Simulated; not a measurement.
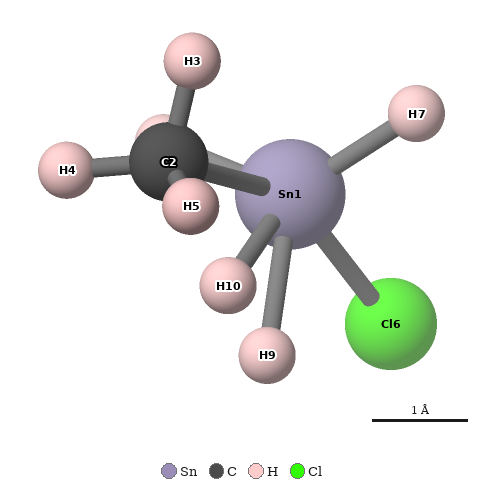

*The structure as given in the input (ball-and-stick view, seen at a tilt; atoms are numbered from 1 in the order of the input). Sticks mark near contacts.*

Bond lengths as drawn: Cl–Sn 2.41 Å, C–H 1.09 to 1.10 Å, C–Sn 2.50 Å and H–Sn 1.68 to 1.98 Å.

# Molecular dynamics, with input and output: CH₇ClSn (part 1 of 3)

The run: molecular dynamics of CH₇ClSn. Method and program: RHF/def2-SVP.

It belongs to a series of runs on one base structure; here: dynamics from the highest image of the converged band. Figures and captions count atoms from 1; the log counts them from 0 in places.

### The input
```yaml
crystal:
  periodic: [false, false, false]
  atoms:
    - { symbol: Sn, position_ang: [0.310403, 0.128789, 0.016645] }
    - { symbol: C, position_ang: [-0.167888, 0.165924, 2.465356] }
    - { symbol: H, position_ang: [-1.254695, 0.100675, 2.36265] }
    - { symbol: H, position_ang: [0.190315, -0.749487, 2.944058] }
    - { symbol: H, position_ang: [0.029794, 1.009136, 3.13699] }
    - { symbol: Cl, position_ang: [1.724581, 0.457308, -1.911779] }
    - { symbol: H, position_ang: [-0.915046, 1.240683, -0.301028] }
    - { symbol: H, position_ang: [0.26615, -1.556011, 0.054031] }
    - { symbol: H, position_ang: [1.778263, 0.97967, 1.035471] }
    - { symbol: H, position_ang: [1.062723, 0.714113, 1.659707] }
basis:
  gaussian: { orbitals: def2-SVP }
hamiltonian:
  xc: hf
md:
  timestep: 0.5
  n_steps: 200
  ensemble: nve
  temperature: 300.0
  initial_velocities: maxwell_boltzmann
  seed: 10385
```

Command:
```bash
dft run input.yaml --threads 1 --pin off --max-ram 2048MiB --backend cpu --events-out ev --progress --plain --runs-dir out
```

### The program's output
```
Engine: dft, aarch64-unknown-linux-gnu
Functional definition: HF
  exchange = exact_x
  correlation = 0
1085 factors; integrals over basis functions are off by at most 3.4e-4 eV
mean field evaluation 1: about -19439.3848 eV, gradient 2.8e1 eV
mean field evaluation 2: about -19439.4797 eV, gradient 2.8e1 eV
mean field evaluation 4: about -19441.9545 eV, gradient 2.2e0 eV
mean field evaluation 8: about -19441.9820 eV, gradient 1.7e-1 eV
mean field -19441.98237417 eV, -714.4796740018 hartree, gradient 5.5e-5 eV, S^2 0.000000; 0 other end points of the search recorded, 0 dependent functions left out
the calculation of the forces begins
reference -19441.98237417 eV, -714.4796740018 hartree; 26, 26 occupied and 67, 67 virtual orbitals, 1085 factors
md step     0: t =     0.00 fs  T =   300.0 K  F+E_penalty+E_count = -19441.98237417 eV  E_kin = 0.310224 eV  conserved = -19441.67215017 eV  (36 SCF iters)
these checks for a lower state are left out or cut short: starts, cluster_reference, orbital_swaps, neighbouring_geometries, increment
1085 factors; integrals over basis functions are off by at most 3.5e-4 eV
mean field evaluation 16: about -19441.9767 eV, gradient 7.0e-4 eV
mean field -19441.97672764 eV, -714.4794664957 hartree, gradient 6.3e-5 eV, S^2 0.000000; 0 other end points of the search recorded, 0 dependent functions left out
the calculation of the forces begins
reference -19441.97672764 eV, -714.4794664957 hartree; 26, 26 occupied and 67, 67 virtual orbitals, 1085 factors
md step     1: t =     0.50 fs  T =   294.6 K  F+E_penalty+E_count = -19441.97672764 eV  E_kin = 0.304680 eV  conserved = -19441.67204759 eV  (34 SCF iters)
[... from here on the SCF iterations and repeated set-up lines of each step are left out, up to the last step ...]
md step     2: t =     1.00 fs  T =   279.7 K  F+E_penalty+E_count = -19441.96103679 eV  E_kin = 0.289221 eV  conserved = -19441.67181628 eV  (35 SCF iters)
md step     3: t =     1.50 fs  T =   258.5 K  F+E_penalty+E_count = -19441.93886408 eV  E_kin = 0.267335 eV  conserved = -19441.67152895 eV  (35 SCF iters)
md step     4: t =     2.00 fs  T =   235.4 K  F+E_penalty+E_count = -19441.91469146 eV  E_kin = 0.243430 eV  conserved = -19441.67126158 eV  (35 SCF iters)
md step     5: t =     2.50 fs  T =   214.3 K  F+E_penalty+E_count = -19441.89271842 eV  E_kin = 0.221645 eV  conserved = -19441.67107375 eV  (29 SCF iters)
md step     6: t =     3.00 fs  T =   198.2 K  F+E_penalty+E_count = -19441.87591190 eV  E_kin = 0.204916 eV  conserved = -19441.67099601 eV  (27 SCF iters)
md step     7: t =     3.50 fs  T =   188.1 K  F+E_penalty+E_count = -19441.86551178 eV  E_kin = 0.194485 eV  conserved = -19441.67102672 eV  (28 SCF iters)
md step     8: t =     4.00 fs  T =   183.7 K  F+E_penalty+E_count = -19441.86105518 eV  E_kin = 0.189920 eV  conserved = -19441.67113493 eV  (28 SCF iters)
md step     9: t =     4.50 fs  T =   183.4 K  F+E_penalty+E_count = -19441.86087114 eV  E_kin = 0.189602 eV  conserved = -19441.67126880 eV  (28 SCF iters)
md step    10: t =     5.00 fs  T =   185.2 K  F+E_penalty+E_count = -19441.86291499 eV  E_kin = 0.191549 eV  conserved = -19441.67136629 eV  (28 SCF iters)
md step    11: t =     5.50 fs  T =   188.0 K  F+E_penalty+E_count = -19441.86575940 eV  E_kin = 0.194389 eV  conserved = -19441.67137002 eV  (36 SCF iters)
md step    12: t =     6.00 fs  T =   191.7 K  F+E_penalty+E_count = -19441.86949022 eV  E_kin = 0.198242 eV  conserved = -19441.67124853 eV  (36 SCF iters)
md step    13: t =     6.50 fs  T =   198.4 K  F+E_penalty+E_count = -19441.87617440 eV  E_kin = 0.205156 eV  conserved = -19441.67101822 eV  (36 SCF iters)
md step    14: t =     7.00 fs  T =   211.6 K  F+E_penalty+E_count = -19441.88957036 eV  E_kin = 0.218816 eV  conserved = -19441.67075402 eV  (37 SCF iters)
md step    15: t =     7.50 fs  T =   235.4 K  F+E_penalty+E_count = -19441.91396234 eV  E_kin = 0.243394 eV  conserved = -19441.67056813 eV  (36 SCF iters)
md step    16: t =     8.00 fs  T =   272.6 K  F+E_penalty+E_count = -19441.95245942 eV  E_kin = 0.281901 eV  conserved = -19441.67055879 eV  (36 SCF iters)
md step    17: t =     8.50 fs  T =   323.7 K  F+E_penalty+E_count = -19442.00553598 eV  E_kin = 0.334781 eV  conserved = -19441.67075481 eV  (34 SCF iters)
md step    18: t =     9.00 fs  T =   386.4 K  F+E_penalty+E_count = -19442.07062760 eV  E_kin = 0.399534 eV  conserved = -19441.67109367 eV  (34 SCF iters)
md step    19: t =     9.50 fs  T =   456.1 K  F+E_penalty+E_count = -19442.14309754 eV  E_kin = 0.471650 eV  conserved = -19441.67144720 eV  (35 SCF iters)
md step    20: t =    10.00 fs  T =   528.5 K  F+E_penalty+E_count = -19442.21818180 eV  E_kin = 0.546505 eV  conserved = -19441.67167707 eV  (35 SCF iters)
md step    21: t =    10.50 fs  T =   600.9 K  F+E_penalty+E_count = -19442.29304229 eV  E_kin = 0.621341 eV  conserved = -19441.67170114 eV  (37 SCF iters)
md step    22: t =    11.00 fs  T =   673.4 K  F+E_penalty+E_count = -19442.36792300 eV  E_kin = 0.696378 eV  conserved = -19441.67154488 eV  (35 SCF iters)
md step    23: t =    11.50 fs  T =   748.8 K  F+E_penalty+E_count = -19442.44566422 eV  E_kin = 0.774321 eV  conserved = -19441.67134346 eV  (34 SCF iters)
md step    24: t =    12.00 fs  T =   830.1 K  F+E_penalty+E_count = -19442.52963565 eV  E_kin = 0.858380 eV  conserved = -19441.67125594 eV  (35 SCF iters)
md step    25: t =    12.50 fs  T =   918.7 K  F+E_penalty+E_count = -19442.62136934 eV  E_kin = 0.950023 eV  conserved = -19441.67134641 eV  (34 SCF iters)
md step    26: t =    13.00 fs  T =  1013.5 K  F+E_penalty+E_count = -19442.71961190 eV  E_kin = 1.048065 eV  conserved = -19441.67154660 eV  (34 SCF iters)
md step    27: t =    13.50 fs  T =  1111.7 K  F+E_penalty+E_count = -19442.82132510 eV  E_kin = 1.149586 eV  conserved = -19441.67173860 eV  (35 SCF iters)
md step    28: t =    14.00 fs  T =  1210.3 K  F+E_penalty+E_count = -19442.92345642 eV  E_kin = 1.251597 eV  conserved = -19441.67185947 eV  (34 SCF iters)
md step    29: t =    14.50 fs  T =  1307.5 K  F+E_penalty+E_count = -19443.02396058 eV  E_kin = 1.352036 eV  conserved = -19441.67192474 eV  (34 SCF iters)
md step    30: t =    15.00 fs  T =  1401.9 K  F+E_penalty+E_count = -19443.12163750 eV  E_kin = 1.449651 eV  conserved = -19441.67198649 eV  (35 SCF iters)
md step    31: t =    15.50 fs  T =  1492.4 K  F+E_penalty+E_count = -19443.21538836 eV  E_kin = 1.543311 eV  conserved = -19441.67207732 eV  (34 SCF iters)
md step    32: t =    16.00 fs  T =  1577.8 K  F+E_penalty+E_count = -19443.30372780 eV  E_kin = 1.631547 eV  conserved = -19441.67218116 eV  (34 SCF iters)
md step    33: t =    16.50 fs  T =  1656.3 K  F+E_penalty+E_count = -19443.38501978 eV  E_kin = 1.712782 eV  conserved = -19441.67223785 eV  (34 SCF iters)
md step    34: t =    17.00 fs  T =  1727.3 K  F+E_penalty+E_count = -19443.45838901 eV  E_kin = 1.786215 eV  conserved = -19441.67217426 eV  (34 SCF iters)
md step    35: t =    17.50 fs  T =  1791.8 K  F+E_penalty+E_count = -19443.52480182 eV  E_kin = 1.852840 eV  conserved = -19441.67196177 eV  (34 SCF iters)
md step    36: t =    18.00 fs  T =  1852.6 K  F+E_penalty+E_count = -19443.58744647 eV  E_kin = 1.915775 eV  conserved = -19441.67167138 eV  (34 SCF iters)
md step    37: t =    18.50 fs  T =  1913.9 K  F+E_penalty+E_count = -19443.65057419 eV  E_kin = 1.979093 eV  conserved = -19441.67148126 eV  (35 SCF iters)
md step    38: t =    19.00 fs  T =  1977.8 K  F+E_penalty+E_count = -19443.71679342 eV  E_kin = 2.045222 eV  conserved = -19441.67157112 eV  (34 SCF iters)
md step    39: t =    19.50 fs  T =  2042.9 K  F+E_penalty+E_count = -19443.78444296 eV  E_kin = 2.112489 eV  conserved = -19441.67195353 eV  (34 SCF iters)
md step    40: t =    20.00 fs  T =  2103.4 K  F+E_penalty+E_count = -19443.84748463 eV  E_kin = 2.175065 eV  conserved = -19441.67241995 eV  (34 SCF iters)
md step    41: t =    20.50 fs  T =  2152.6 K  F+E_penalty+E_count = -19443.89863688 eV  E_kin = 2.225943 eV  conserved = -19441.67269396 eV  (34 SCF iters)
md step    42: t =    21.00 fs  T =  2186.4 K  F+E_penalty+E_count = -19443.93352867 eV  E_kin = 2.260892 eV  conserved = -19441.67263641 eV  (34 SCF iters)
md step    43: t =    21.50 fs  T =  2205.4 K  F+E_penalty+E_count = -19443.95287355 eV  E_kin = 2.280565 eV  conserved = -19441.67230884 eV  (38 SCF iters)
md step    44: t =    22.00 fs  T =  2214.3 K  F+E_penalty+E_count = -19443.96162276 eV  E_kin = 2.289733 eV  conserved = -19441.67188994 eV  (35 SCF iters)
md step    45: t =    22.50 fs  T =  2219.0 K  F+E_penalty+E_count = -19443.96623167 eV  E_kin = 2.294670 eV  conserved = -19441.67156187 eV  (35 SCF iters)
md step    46: t =    23.00 fs  T =  2224.6 K  F+E_penalty+E_count = -19443.97180150 eV  E_kin = 2.300369 eV  conserved = -19441.67143211 eV  (35 SCF iters)
md step    47: t =    23.50 fs  T =  2232.8 K  F+E_penalty+E_count = -19443.98034997 eV  E_kin = 2.308843 eV  conserved = -19441.67150709 eV  (35 SCF iters)
md step    48: t =    24.00 fs  T =  2242.6 K  F+E_penalty+E_count = -19443.99068279 eV  E_kin = 2.318981 eV  conserved = -19441.67170150 eV  (35 SCF iters)
md step    49: t =    24.50 fs  T =  2251.1 K  F+E_penalty+E_count = -19443.99972365 eV  E_kin = 2.327844 eV  conserved = -19441.67187935 eV  (28 SCF iters)
md step    50: t =    25.00 fs  T =  2255.8 K  F+E_penalty+E_count = -19444.00463409 eV  E_kin = 2.332708 eV  conserved = -19441.67192609 eV  (28 SCF iters)
md step    51: t =    25.50 fs  T =  2255.9 K  F+E_penalty+E_count = -19444.00458418 eV  E_kin = 2.332760 eV  conserved = -19441.67182400 eV  (28 SCF iters)
md step    52: t =    26.00 fs  T =  2252.6 K  F+E_penalty+E_count = -19444.00103353 eV  E_kin = 2.329368 eV  conserved = -19441.67166583 eV  (28 SCF iters)
md step    53: t =    26.50 fs  T =  2248.2 K  F+E_penalty+E_count = -19443.99640171 eV  E_kin = 2.324848 eV  conserved = -19441.67155406 eV  (29 SCF iters)
md step    54: t =    27.00 fs  T =  2244.6 K  F+E_penalty+E_count = -19443.99258145 eV  E_kin = 2.321092 eV  conserved = -19441.67148931 eV  (27 SCF iters)
md step    55: t =    27.50 fs  T =  2243.0 K  F+E_penalty+E_count = -19443.99087003 eV  E_kin = 2.319476 eV  conserved = -19441.67139369 eV  (27 SCF iters)
md step    56: t =    28.00 fs  T =  2245.2 K  F+E_penalty+E_count = -19443.99299649 eV  E_kin = 2.321753 eV  conserved = -19441.67124304 eV  (27 SCF iters)
md step    57: t =    28.50 fs  T =  2253.5 K  F+E_penalty+E_count = -19444.00144483 eV  E_kin = 2.330333 eV  conserved = -19441.67111167 eV  (28 SCF iters)
md step    58: t =    29.00 fs  T =  2269.8 K  F+E_penalty+E_count = -19444.01831323 eV  E_kin = 2.347205 eV  conserved = -19441.67110863 eV  (27 SCF iters)
md step    59: t =    29.50 fs  T =  2294.3 K  F+E_penalty+E_count = -19444.04371292 eV  E_kin = 2.372441 eV  conserved = -19441.67127149 eV  (27 SCF iters)
md step    60: t =    30.00 fs  T =  2324.4 K  F+E_penalty+E_count = -19444.07516409 eV  E_kin = 2.403618 eV  conserved = -19441.67154590 eV  (27 SCF iters)
md step    61: t =    30.50 fs  T =  2356.2 K  F+E_penalty+E_count = -19444.10836229 eV  E_kin = 2.436530 eV  conserved = -19441.67183224 eV  (34 SCF iters)
md step    62: t =    31.00 fs  T =  2385.4 K  F+E_penalty+E_count = -19444.13870649 eV  E_kin = 2.466674 eV  conserved = -19441.67203241 eV  (34 SCF iters)
md step    63: t =    31.50 fs  T =  2408.7 K  F+E_penalty+E_count = -19444.16285892 eV  E_kin = 2.490778 eV  conserved = -19441.67208095 eV  (35 SCF iters)
md step    64: t =    32.00 fs  T =  2425.3 K  F+E_penalty+E_count = -19444.17988903 eV  E_kin = 2.507941 eV  conserved = -19441.67194785 eV  (35 SCF iters)
md step    65: t =    32.50 fs  T =  2437.0 K  F+E_penalty+E_count = -19444.19173574 eV  E_kin = 2.520059 eV  conserved = -19441.67167693 eV  (34 SCF iters)
md step    66: t =    33.00 fs  T =  2447.7 K  F+E_penalty+E_count = -19444.20247998 eV  E_kin = 2.531074 eV  conserved = -19441.67140592 eV  (34 SCF iters)
md step    67: t =    33.50 fs  T =  2461.0 K  F+E_penalty+E_count = -19444.21621438 eV  E_kin = 2.544908 eV  conserved = -19441.67130588 eV  (35 SCF iters)
md step    68: t =    34.00 fs  T =  2478.6 K  F+E_penalty+E_count = -19444.23449199 eV  E_kin = 2.563043 eV  conserved = -19441.67144883 eV  (35 SCF iters)
md step    69: t =    34.50 fs  T =  2498.4 K  F+E_penalty+E_count = -19444.25530187 eV  E_kin = 2.583574 eV  conserved = -19441.67172789 eV  (34 SCF iters)
md step    70: t =    35.00 fs  T =  2516.8 K  F+E_penalty+E_count = -19444.27456620 eV  E_kin = 2.602600 eV  conserved = -19441.67196592 eV  (35 SCF iters)
md step    71: t =    35.50 fs  T =  2530.5 K  F+E_penalty+E_count = -19444.28879431 eV  E_kin = 2.616745 eV  conserved = -19441.67204906 eV  (35 SCF iters)
md step    72: t =    36.00 fs  T =  2538.4 K  F+E_penalty+E_count = -19444.29684923 eV  E_kin = 2.624873 eV  conserved = -19441.67197586 eV  (35 SCF iters)
md step    73: t =    36.50 fs  T =  2541.6 K  F+E_penalty+E_count = -19444.30002215 eV  E_kin = 2.628209 eV  conserved = -19441.67181348 eV  (34 SCF iters)
md step    74: t =    37.00 fs  T =  2542.7 K  F+E_penalty+E_count = -19444.30100437 eV  E_kin = 2.629364 eV  conserved = -19441.67164030 eV  (34 SCF iters)
md step    75: t =    37.50 fs  T =  2544.4 K  F+E_penalty+E_count = -19444.30260893 eV  E_kin = 2.631086 eV  conserved = -19441.67152276 eV  (34 SCF iters)
md step    76: t =    38.00 fs  T =  2548.3 K  F+E_penalty+E_count = -19444.30668479 eV  E_kin = 2.635180 eV  conserved = -19441.67150494 eV  (34 SCF iters)
md step    77: t =    38.50 fs  T =  2554.8 K  F+E_penalty+E_count = -19444.31344423 eV  E_kin = 2.641855 eV  conserved = -19441.67158902 eV  (33 SCF iters)
md step    78: t =    39.00 fs  T =  2562.4 K  F+E_penalty+E_count = -19444.32148911 eV  E_kin = 2.649770 eV  conserved = -19441.67171940 eV  (34 SCF iters)
md step    79: t =    39.50 fs  T =  2569.3 K  F+E_penalty+E_count = -19444.32871022 eV  E_kin = 2.656903 eV  conserved = -19441.67180752 eV  (34 SCF iters)
md step    80: t =    40.00 fs  T =  2574.1 K  F+E_penalty+E_count = -19444.33361290 eV  E_kin = 2.661800 eV  conserved = -19441.67181277 eV  (33 SCF iters)
md step    81: t =    40.50 fs  T =  2576.4 K  F+E_penalty+E_count = -19444.33595059 eV  E_kin = 2.664168 eV  conserved = -19441.67178216 eV  (33 SCF iters)
md step    82: t =    41.00 fs  T =  2576.5 K  F+E_penalty+E_count = -19444.33605337 eV  E_kin = 2.664256 eV  conserved = -19441.67179740 eV  (34 SCF iters)
md step    83: t =    41.50 fs  T =  2574.1 K  F+E_penalty+E_count = -19444.33370656 eV  E_kin = 2.661846 eV  conserved = -19441.67186092 eV  (34 SCF iters)
md step    84: t =    42.00 fs  T =  2568.7 K  F+E_penalty+E_count = -19444.32813139 eV  E_kin = 2.656245 eV  conserved = -19441.67188628 eV  (34 SCF iters)
md step    85: t =    42.50 fs  T =  2560.2 K  F+E_penalty+E_count = -19444.31920302 eV  E_kin = 2.647401 eV  conserved = -19441.67180171 eV  (34 SCF iters)
md step    86: t =    43.00 fs  T =  2549.9 K  F+E_penalty+E_count = -19444.30847471 eV  E_kin = 2.636850 eV  conserved = -19441.67162478 eV  (28 SCF iters)
md step    87: t =    43.50 fs  T =  2540.9 K  F+E_penalty+E_count = -19444.29889598 eV  E_kin = 2.627455 eV  conserved = -19441.67144145 eV  (28 SCF iters)
md step    88: t =    44.00 fs  T =  2535.7 K  F+E_penalty+E_count = -19444.29347350 eV  E_kin = 2.622130 eV  conserved = -19441.67134348 eV  (28 SCF iters)
md step    89: t =    44.50 fs  T =  2536.0 K  F+E_penalty+E_count = -19444.29381356 eV  E_kin = 2.622431 eV  conserved = -19441.67138226 eV  (28 SCF iters)
md step    90: t =    45.00 fs  T =  2541.1 K  F+E_penalty+E_count = -19444.29929275 eV  E_kin = 2.627743 eV  conserved = -19441.67154956 eV  (38 SCF iters)
md step    91: t =    45.50 fs  T =  2548.6 K  F+E_penalty+E_count = -19444.30720202 eV  E_kin = 2.635429 eV  conserved = -19441.67177265 eV  (28 SCF iters)
md step    92: t =    46.00 fs  T =  2554.9 K  F+E_penalty+E_count = -19444.31393450 eV  E_kin = 2.642007 eV  conserved = -19441.67192774 eV  (28 SCF iters)
md step    93: t =    46.50 fs  T =  2557.9 K  F+E_penalty+E_count = -19444.31694987 eV  E_kin = 2.645059 eV  conserved = -19441.67189055 eV  (28 SCF iters)
md step    94: t =    47.00 fs  T =  2557.9 K  F+E_penalty+E_count = -19444.31667282 eV  E_kin = 2.645047 eV  conserved = -19441.67162588 eV  (28 SCF iters)
md step    95: t =    47.50 fs  T =  2558.5 K  F+E_penalty+E_count = -19444.31697509 eV  E_kin = 2.645721 eV  conserved = -19441.67125451 eV  (28 SCF iters)
md step    96: t =    48.00 fs  T =  2564.9 K  F+E_penalty+E_count = -19444.32332626 eV  E_kin = 2.652325 eV  conserved = -19441.67100115 eV  (36 SCF iters)
md step    97: t =    48.50 fs  T =  2580.5 K  F+E_penalty+E_count = -19444.33947092 eV  E_kin = 2.668449 eV  conserved = -19441.67102169 eV  (37 SCF iters)
md step    98: t =    49.00 fs  T =  2605.1 K  F+E_penalty+E_count = -19444.36514092 eV  E_kin = 2.693865 eV  conserved = -19441.67127641 eV  (36 SCF iters)
md step    99: t =    49.50 fs  T =  2635.2 K  F+E_penalty+E_count = -19444.39661071 eV  E_kin = 2.725026 eV  conserved = -19441.67158488 eV  (37 SCF iters)
md step   100: t =    50.00 fs  T =  2666.7 K  F+E_penalty+E_count = -19444.42934568 eV  E_kin = 2.757567 eV  conserved = -19441.67177879 eV  (37 SCF iters)
md step   101: t =    50.50 fs  T =  2696.8 K  F+E_penalty+E_count = -19444.46054369 eV  E_kin = 2.788751 eV  conserved = -19441.67179270 eV  (36 SCF iters)
md step   102: t =    51.00 fs  T =  2725.6 K  F+E_penalty+E_count = -19444.49014412 eV  E_kin = 2.818481 eV  conserved = -19441.67166359 eV  (37 SCF iters)
md step   103: t =    51.50 fs  T =  2754.9 K  F+E_penalty+E_count = -19444.52024806 eV  E_kin = 2.848760 eV  conserved = -19441.67148845 eV  (36 SCF iters)
md step   104: t =    52.00 fs  T =  2787.2 K  F+E_penalty+E_count = -19444.55358602 eV  E_kin = 2.882208 eV  conserved = -19441.67137762 eV  (38 SCF iters)
md step   105: t =    52.50 fs  T =  2824.2 K  F+E_penalty+E_count = -19444.59180609 eV  E_kin = 2.920402 eV  conserved = -19441.67140371 eV  (37 SCF iters)
md step   106: t =    53.00 fs  T =  2865.2 K  F+E_penalty+E_count = -19444.63439672 eV  E_kin = 2.962840 eV  conserved = -19441.67155688 eV  (37 SCF iters)
```

The run behind this (10 atoms in its input) took 5.4 min on one thread of Arm Neoverse V2, with a peak memory of 0.18 GiB. The host was shared with other jobs. The program was a development build.
